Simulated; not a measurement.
## Geometry relaxation of TiSi₁₆ (part 2 of 2)

TiSi₁₆ (defect cell, 17 atoms in the cell); DFT PBE-D3(BJ), scalar-relativistic, plane waves, PAW, PAW set soft_1, no spin polarisation; cutoff 420 eV, 2×2×2 k-mesh, Fermi–Dirac smearing of 0.02 eV. It belongs to a series of runs on one base structure; here: end point B relaxed.

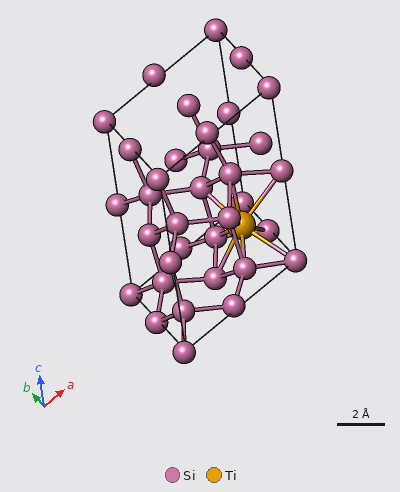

**Figure 1.** The geometry at step 7 of the log (ball-and-stick view of the cell of the calculation, seen slightly off an axis).

Trajectory as extended XYZ (Å, eV, eV/Å), 12 frames, from step=1 to step=12
```
17
Lattice="0.0000 5.4300 5.4300 5.4300 0.0000 5.4300 5.4300 5.4300 0.0000" Properties=species:S:1:pos:R:3:forces:R:3 step=1 energy=-12672.82985
Si    0.0000    0.0000    0.0000   -0.0447   0.1329   0.1319
Si    1.3575    1.3575    1.3575    0.1211  -0.1052  -0.1122
Si    2.7150    2.7150    0.0000   -0.1187   0.0376   0.1212
Si    4.0725    4.0725    1.3575    0.1673  -0.1627  -0.0266
Si    2.7150    0.0000    2.7150   -0.1227   0.1264   0.0396
Si    4.0725    1.3575    4.0725    0.1747  -0.0330  -0.1724
Si    5.4300    2.7150    2.7150   -0.1046   0.1126   0.1087
Si    6.7875    4.0725    4.0725    0.0214  -0.1555  -0.1578
Si    0.0000    2.7150    2.7150    0.0127  -0.0223  -0.0194
Si    1.3575    4.0725    4.0725   -3.5485  -1.0089  -1.0269
Si    2.7150    5.4300    2.7150   -0.7193   0.7261  -2.8672
Si    4.0725    6.7875    4.0725    0.7757   2.8881  -0.7733
Si    2.7150    2.7150    5.4300   -0.8024  -3.1474   0.8139
Si    4.0725    4.0725    6.7875    0.8894  -0.8691   3.1762
Si    5.4300    5.4300    5.4300    2.5406   0.6226   0.6273
Si    6.7875    6.7875    6.7875   -0.0100   0.0045   0.0089
Ti    3.3236    4.7766    4.7968    0.7679   0.8534   0.1283
17
Lattice="0.0000 5.4300 5.4300 5.4300 0.0000 5.4300 5.4300 5.4300 0.0000" Properties=species:S:1:pos:R:3:forces:R:3 step=2 energy=-12674.08209
Si   -0.0130   -0.0055   -0.0058    0.1155  -0.1005  -0.1013
Si    1.4107    1.3069    1.3057    0.0911  -0.0898  -0.0904
Si    2.7223    2.7294   -0.0070    0.0945  -0.1048  -0.0953
Si    4.0687    4.0775    1.3501   -0.0631   0.0644   0.0934
Si    2.7217   -0.0061    2.7290    0.0969  -0.0969  -0.1091
Si    4.0695    1.3500    4.0762   -0.0650   0.0978   0.0664
Si    5.3858    2.7614    2.7604   -0.0715   0.0703   0.0710
Si    6.7945    4.0786    4.0782   -0.0893   0.0626   0.0628
Si    0.0615    2.6484    2.6507   -0.0637   0.0627   0.0639
Si    1.2686    4.0322    4.0330   -1.2834  -0.3237  -0.3229
Si    2.6766    5.4654    2.6408   -0.2494   0.2452  -1.0467
Si    4.1088    6.8712    4.0343    0.2550   1.0706  -0.2558
Si    2.6770    2.6390    5.4668   -0.2745  -1.1477   0.2721
Si    4.1095    4.0328    6.8741    0.2833  -0.2851   1.1610
Si    5.5005    5.4656    5.4673    0.9403   0.2197   0.2213
Si    6.7287    6.8427    6.8443    0.0912  -0.0906  -0.0922
Ti    3.3322    4.7869    4.7986    0.1921   0.3460   0.1019
17
Lattice="0.0000 5.4300 5.4300 5.4300 0.0000 5.4300 5.4300 5.4300 0.0000" Properties=species:S:1:pos:R:3:forces:R:3 step=3 energy=-12674.34059
Si   -0.0118   -0.0322   -0.0327    0.0765  -0.0505  -0.0492
Si    1.4670    1.2513    1.2498    0.0646  -0.0633  -0.0634
Si    2.7491    2.7302   -0.0337    0.0476  -0.0740  -0.0483
Si    4.0464    4.1007    1.3537   -0.0191   0.0169   0.0640
Si    2.7485   -0.0325    2.7290    0.0478  -0.0498  -0.0754
Si    4.0472    1.3538    4.0992   -0.0202   0.0649   0.0186
Si    5.3422    2.8052    2.8042   -0.0622   0.0625   0.0620
Si    6.7908    4.1019    4.1011   -0.0624   0.0160   0.0166
Si    0.1139    2.5946    2.5975    0.0683  -0.0655  -0.0677
Si    1.2113    3.9978    4.0000   -0.0787  -0.0236  -0.0211
Si    2.6429    5.4967    2.5989    0.0585  -0.0590  -0.0367
Si    4.1415    6.9264    4.0002   -0.0045   0.0326   0.0024
Si    2.6436    2.5950    5.4987    0.0536  -0.0514  -0.0540
Si    4.1415    3.9980    6.9301    0.0056  -0.0101   0.0522
Si    5.5407    5.4978    5.5005    0.0171  -0.0657  -0.0656
Si    6.6868    6.8829    6.8853   -0.0460   0.0473   0.0478
Ti    3.3222    4.8089    4.8151   -0.1466   0.2729   0.2178
17
Lattice="0.0000 5.4300 5.4300 5.4300 0.0000 5.4300 5.4300 5.4300 0.0000" Properties=species:S:1:pos:R:3:forces:R:3 step=4 energy=-12674.45344
Si   -0.0086   -0.0555   -0.0557   -0.0286  -0.0002   0.0001
Si    1.5138    1.2035    1.2025    0.0932  -0.0979  -0.0957
Si    2.7706    2.7271   -0.0556    0.0017   0.0246  -0.0012
Si    4.0323    4.1144    1.3579    0.0421  -0.0437  -0.0394
Si    2.7705   -0.0552    2.7259    0.0010  -0.0008   0.0263
Si    4.0327    1.3579    4.1134    0.0418  -0.0413  -0.0430
Si    5.3144    2.8321    2.8315   -0.0507   0.0496   0.0501
Si    6.7864    4.1152    4.1146    0.0374  -0.0441  -0.0437
Si    0.1581    2.5489    2.5523    0.0590  -0.0595  -0.0596
Si    1.1957    3.9741    3.9764    0.1694  -0.1335  -0.1316
Si    2.6304    5.5092    2.6022    0.0757  -0.0780   0.0525
Si    4.1637    6.9417    3.9781    0.1417  -0.1341  -0.1436
Si    2.6309    2.5988    5.5113    0.0770   0.0645  -0.0785
Si    4.1643    3.9752    6.9454    0.1363  -0.1401  -0.1496
Si    5.5379    5.5103    5.5128   -0.0380  -0.0765  -0.0757
Si    6.6641    6.9058    6.9082   -0.0620   0.0641   0.0636
Ti    3.2664    4.8731    4.8755   -0.6967   0.6466   0.6687
17
Lattice="0.0000 5.4300 5.4300 5.4300 0.0000 5.4300 5.4300 5.4300 0.0000" Properties=species:S:1:pos:R:3:forces:R:3 step=5 energy=-12674.80120
Si   -0.0089   -0.0778   -0.0778   -0.1298  -0.0019  -0.0017
Si    1.5631    1.1535    1.1528   -0.0071   0.0119   0.0103
Si    2.7922    2.7270   -0.0774    0.0010   0.1214  -0.0006
Si    4.0250    4.1212    1.3590    0.0907  -0.0920  -0.0632
Si    2.7922   -0.0774    2.7259    0.0013  -0.0011   0.1250
Si    4.0252    1.3587    4.1206    0.0913  -0.0648  -0.0924
Si    5.3006    2.8450    2.8448    0.0822  -0.0826  -0.0824
Si    6.7850    4.1219    4.1215    0.0623  -0.0916  -0.0913
Si    0.2043    2.5034    2.5064    0.1415  -0.1450  -0.1441
Si    1.1818    3.9472    3.9496    0.3950  -0.1060  -0.1038
Si    2.6224    5.5172    2.6114    0.2265  -0.2292   0.1963
Si    4.1908    6.9567    3.9509    0.1201  -0.3542  -0.1223
Si    2.6229    2.6081    5.5193    0.2285   0.2135  -0.2303
Si    4.1912    3.9481    6.9599    0.1120  -0.1163  -0.3719
Si    5.5290    5.5182    5.5208   -0.1767  -0.2277  -0.2267
Si    6.6545    6.9156    6.9179   -0.2011   0.2065   0.2050
Ti    3.1523    4.9899    4.9911   -1.0375   0.9590   0.9940
17
Lattice="0.0000 5.4300 5.4300 5.4300 0.0000 5.4300 5.4300 5.4300 0.0000" Properties=species:S:1:pos:R:3:forces:R:3 step=6 energy=-12675.20097
Si   -0.0113   -0.0810   -0.0808   -0.0945  -0.0832  -0.0832
Si    1.5478    1.1685    1.1679   -0.1469   0.1499   0.1490
Si    2.7954    2.7284   -0.0807    0.0825   0.0864  -0.0818
Si    4.0395    4.1061    1.3537    0.0536  -0.0558   0.0089
Si    2.7952   -0.0807    2.7278    0.0831  -0.0824   0.0896
Si    4.0397    1.3533    4.1057    0.0543   0.0075  -0.0557
Si    5.3228    2.8225    2.8224    0.1207  -0.1211  -0.1210
Si    6.7904    4.1066    4.1065   -0.0100  -0.0553  -0.0545
Si    0.2052    2.5032    2.5059    0.1054  -0.1034  -0.1045
Si    1.1924    3.9407    3.9431    0.5489  -0.0043  -0.0023
Si    2.6405    5.4992    2.6210    0.2470  -0.2503   0.2158
Si    4.1980    6.9469    3.9437    0.0144  -0.5205  -0.0161
Si    2.6410    2.6179    5.5013    0.2485   0.2309  -0.2506
Si    4.1981    3.9412    6.9497    0.0080  -0.0117  -0.5330
Si    5.5197    5.5001    5.5025   -0.1982  -0.2489  -0.2478
Si    6.6721    6.8982    6.9004   -0.1567   0.1590   0.1585
Ti    3.0370    5.1056    5.1065   -0.9602   0.9030   0.9286
17
Lattice="0.0000 5.4300 5.4300 5.4300 0.0000 5.4300 5.4300 5.4300 0.0000" Properties=species:S:1:pos:R:3:forces:R:3 step=7 energy=-12675.61011
Si   -0.0134   -0.0907   -0.0905   -0.0741  -0.0836  -0.0835
Si    1.5221    1.1942    1.1937   -0.3229   0.3186   0.3204
Si    2.8052    2.7295   -0.0906    0.0848   0.0676  -0.0848
Si    4.0506    4.0945    1.3508    0.0489  -0.0507  -0.0110
Si    2.8050   -0.0905    2.7292    0.0845  -0.0846   0.0700
Si    4.0509    1.3504    4.0943    0.0478  -0.0111  -0.0490
Si    5.3397    2.8054    2.8055    0.0358  -0.0376  -0.0368
Si    6.7934    4.0950    4.0951    0.0112  -0.0520  -0.0513
Si    0.1995    2.5096    2.5120   -0.0217   0.0282   0.0255
Si    1.2348    3.9364    3.9389    0.7632   0.1104   0.1111
Si    2.6599    5.4797    2.6339    0.1081  -0.1067   0.0917
Si    4.2029    6.9051    3.9388   -0.1044  -0.7504   0.1043
Si    2.6602    2.6313    5.4819    0.1097   0.0995  -0.1094
Si    4.2026    3.9366    6.9076   -0.1078   0.1070  -0.7561
Si    5.5074    5.4804    5.4829   -0.0821  -0.1047  -0.1057
Si    6.6791    6.8914    6.8935    0.0791  -0.0799  -0.0796
Ti    2.9238    5.2185    5.2196   -0.6602   0.6302   0.6444
17
Lattice="0.0000 5.4300 5.4300 5.4300 0.0000 5.4300 5.4300 5.4300 0.0000" Properties=species:S:1:pos:R:3:forces:R:3 step=8 energy=-12675.93080
Si   -0.0126   -0.0997   -0.0994    0.0433  -0.0195  -0.0185
Si    1.4686    1.2470    1.2467   -0.3193   0.3193   0.3193
Si    2.8145    2.7272   -0.0999    0.0191  -0.0427  -0.0201
Si    4.0643    4.0802    1.3425    0.0409  -0.0474  -0.0459
Si    2.8141   -0.0998    2.7276    0.0185  -0.0205  -0.0431
Si    4.0645    1.3419    4.0804    0.0401  -0.0441  -0.0440
Si    5.3556    2.7891    2.7894    0.0057  -0.0069  -0.0065
Si    6.8016    4.0807    4.0810    0.0487  -0.0482  -0.0457
Si    0.1679    2.5422    2.5442   -0.2363   0.2454   0.2418
Si    1.3220    3.9430    3.9454    0.2121   0.0953   0.0964
Si    2.6779    5.4619    2.6340    0.0333  -0.0310   0.0556
Si    4.1973    6.8182    3.9445   -0.0954  -0.2046   0.0944
Si    2.6782    2.6315    5.4640    0.0344   0.0610  -0.0336
Si    4.1967    3.9427    6.8206   -0.0962   0.0940  -0.2077
Si    5.5077    5.4624    5.4648   -0.0493  -0.0295  -0.0310
Si    6.6940    6.8766    6.8787    0.1349  -0.1341  -0.1345
Ti    2.8114    5.3314    5.3323    0.1652  -0.1868  -0.1769
17
Lattice="0.0000 5.4300 5.4300 5.4300 0.0000 5.4300 5.4300 5.4300 0.0000" Properties=species:S:1:pos:R:3:forces:R:3 step=9 energy=-12676.05107
Si   -0.0072   -0.0009   -0.0052    0.1082  -0.0518  -0.0472
Si    1.4076    1.3768    1.3636    0.0247  -0.0141  -0.0121
Si    2.8063    2.7194   -0.0690   -0.0525  -0.1279   0.0425
Si    4.1133    4.0434    1.3450    0.0167  -0.0276  -0.0067
Si    2.7939   -0.0527    2.7204   -0.0385   0.0242  -0.1250
Si    4.1056    1.3523    4.0493    0.0201  -0.0100  -0.0298
Si    5.4368    2.6955    2.6985    0.0096  -0.0255  -0.0227
Si    6.8372    4.0089    4.0076   -0.0181  -0.0091  -0.0082
Si    0.0619    2.6638    2.6624    0.0083  -0.0066  -0.0066
Si    1.3073    4.0048    4.0108    0.0111   0.0384   0.0392
Si    2.7055    5.3949    2.6329    0.0477   0.0215   0.0957
Si    4.1701    6.7665    3.9553   -0.0495  -0.0040   0.0353
Si    2.6986    2.6318    5.4102    0.0530   0.0823   0.0066
Si    4.1589    3.9597    6.7808   -0.0484   0.0342  -0.0095
Si    5.5137    5.3656    5.3747   -0.1404   0.0463   0.0367
Si    6.7499    6.7636    6.7759    0.0465   0.0238   0.0087
Ti    2.7641    5.3833    5.3835    0.0015   0.0059   0.0032
17
Lattice="0.0000 5.4300 5.4300 5.4300 0.0000 5.4300 5.4300 5.4300 0.0000" Properties=species:S:1:pos:R:3:forces:R:3 step=10 energy=-12676.06303
Si    0.0073   -0.0457   -0.0429   -0.1028   0.0078   0.0095
Si    1.3565    1.3542    1.3554   -0.0154   0.0036   0.0079
Si    2.7525    2.7065   -0.0447   -0.0041   0.0951  -0.0211
Si    4.1180    4.0208    1.3319    0.0085   0.0039   0.0259
Si    2.7522   -0.0472    2.7072   -0.0079  -0.0185   0.0935
Si    4.1188    1.3279    4.0217    0.0074   0.0260   0.0050
Si    5.4536    2.6822    2.6846    0.0086   0.0111   0.0062
Si    6.7999    4.0239    4.0254   -0.0096  -0.0023  -0.0016
Si    0.0541    2.6695    2.6686   -0.0152   0.0104   0.0100
Si    1.3503    3.9880    3.9906    0.0096  -0.0163  -0.0172
Si    2.7503    5.4011    2.6479    0.0066  -0.0266  -0.0881
Si    4.1542    6.8023    3.9842    0.0136   0.0138  -0.0011
Si    2.7505    2.6445    5.4001    0.0085  -0.0793  -0.0263
Si    4.1531    3.9826    6.8008    0.0156  -0.0023   0.0130
Si    5.4898    5.4032    5.4027    0.1029  -0.0252  -0.0234
Si    6.8045    6.7760    6.7757   -0.0400  -0.0144  -0.0005
Ti    2.7580    5.3868    5.3876    0.0137   0.0132   0.0083
17
Lattice="0.0000 5.4300 5.4300 5.4300 0.0000 5.4300 5.4300 5.4300 0.0000" Properties=species:S:1:pos:R:3:forces:R:3 step=11 energy=-12676.06551
Si   -0.0008   -0.0396   -0.0376    0.0031  -0.0005  -0.0012
Si    1.3571    1.3582    1.3587   -0.0090   0.0091   0.0099
Si    2.7552    2.7146   -0.0449   -0.0006  -0.0063   0.0025
Si    4.1211    4.0207    1.3362   -0.0085   0.0080  -0.0061
Si    2.7538   -0.0454    2.7153    0.0000   0.0023  -0.0048
Si    4.1205    1.3338    4.0226   -0.0087  -0.0054   0.0080
Si    5.4571    2.6795    2.6818   -0.0039  -0.0066  -0.0043
Si    6.8035    4.0181    4.0193    0.0085   0.0075   0.0072
Si    0.0515    2.6741    2.6727    0.0033  -0.0013  -0.0019
Si    1.3495    3.9917    3.9943    0.0011  -0.0055  -0.0055
Si    2.7489    5.3985    2.6407    0.0044  -0.0026   0.0120
Si    4.1541    6.8005    3.9840    0.0032  -0.0028  -0.0040
Si    2.7475    2.6380    5.4000    0.0042   0.0114  -0.0027
Si    4.1521    3.9834    6.8000    0.0034  -0.0042  -0.0018
Si    5.4972    5.3929    5.3931   -0.0171  -0.0026  -0.0031
Si    6.7976    6.7676    6.7703    0.0148  -0.0004  -0.0036
Ti    2.7579    5.3900    5.3902    0.0018  -0.0001  -0.0007
17
Lattice="0.0000 5.4300 5.4300 5.4300 0.0000 5.4300 5.4300 5.4300 0.0000" Properties=species:S:1:pos:R:3:forces:R:3 step=12 energy=-12676.06551
Si   -0.0008   -0.0396   -0.0376    0.0031  -0.0005  -0.0012
Si    1.3571    1.3582    1.3587   -0.0090   0.0091   0.0099
Si    2.7552    2.7146   -0.0449   -0.0006  -0.0063   0.0025
Si    4.1211    4.0207    1.3362   -0.0085   0.0080  -0.0061
Si    2.7538   -0.0454    2.7153    0.0000   0.0023  -0.0048
Si    4.1205    1.3338    4.0226   -0.0087  -0.0054   0.0080
Si    5.4571    2.6795    2.6818   -0.0039  -0.0066  -0.0043
Si    6.8035    4.0181    4.0193    0.0085   0.0075   0.0072
Si    0.0515    2.6741    2.6727    0.0033  -0.0013  -0.0019
Si    1.3495    3.9917    3.9943    0.0010  -0.0055  -0.0055
Si    2.7489    5.3985    2.6407    0.0044  -0.0026   0.0120
Si    4.1541    6.8005    3.9840    0.0032  -0.0028  -0.0040
Si    2.7475    2.6380    5.4000    0.0042   0.0114  -0.0027
Si    4.1521    3.9834    6.8000    0.0034  -0.0042  -0.0018
Si    5.4972    5.3929    5.3931   -0.0171  -0.0027  -0.0031
Si    6.7976    6.7676    6.7703    0.0148  -0.0004  -0.0036
Ti    2.7579    5.3900    5.3902    0.0018  -0.0001  -0.0007
```

The run was set up as follows.

The input
```yaml
crystal:
  lattice:
    - [0.0, 5.43, 5.43]
    - [5.43, 0.0, 5.43]
    - [5.43, 5.43, 0.0]
  atoms:
    - { symbol: Si, position: [0.0, 0.0, 0.0] }
    - { symbol: Si, position: [0.125, 0.125, 0.125] }
    - { symbol: Si, position: [0.0, 0.0, 0.5] }
    - { symbol: Si, position: [0.125, 0.125, 0.625] }
    - { symbol: Si, position: [0.0, 0.5, 0.0] }
    - { symbol: Si, position: [0.125, 0.625, 0.125] }
    - { symbol: Si, position: [0.0, 0.5, 0.5] }
    - { symbol: Si, position: [0.125, 0.625, 0.625] }
    - { symbol: Si, position: [0.5, 0.0, 0.0] }
    - { symbol: Si, position: [0.625, 0.125, 0.125] }
    - { symbol: Si, position: [0.5, 0.0, 0.5] }
    - { symbol: Si, position: [0.625, 0.125, 0.625] }
    - { symbol: Si, position: [0.5, 0.5, 0.0] }
    - { symbol: Si, position: [0.625, 0.625, 0.125] }
    - { symbol: Si, position: [0.5, 0.5, 0.5] }
    - { symbol: Si, position: [0.625, 0.625, 0.625] }
    - { symbol: Ti, position: [0.57548645, 0.30789315, 0.30418005] }
basis:
  ecutwfc: 420.0
kpoints:
  mp_grid: { grid: [2, 2, 2] }
hamiltonian:
  xc: pbe
  dispersion: d3bj
  pseudopotentials: { kind: paw, paw: { folder: soft_1 } }
scf:
  occupations: { method: fermi_dirac, width: 0.02 }
  lower_state_search: "off"
relax:
  f_tol: 0.03
  max_steps: 60
  adjacent_minimum: "off"
```

Command:
```bash
dft run input.yaml --threads 1 --pin off --max-ram 3072MiB --backend cpu --events-out ev --progress --plain --runs-dir out
```

Summary

```json
{"quantity": "outcome", "value": "converged"}
{"quantity": "electrons treated", "value": "76"}
{"quantity": "free energy", "value": "−12676.0655 eV"}
{"quantity": "Fermi energy", "value": "7.591 eV"}
{"quantity": "final volume", "value": "320.21 Å³"}
{"quantity": "largest force (length of the vector) at the end", "value": "0.018 eV/Å"}
{"quantity": "hardware", "value": "1 thread of Arm Neoverse V2, 24 GiB of memory available, shared host"}
{"quantity": "wall time", "value": "72 s"}
{"quantity": "peak memory", "value": "0.54 GiB"}
```

The k-point mesh may be coarse for a cell of this size, so the results may not be converged.
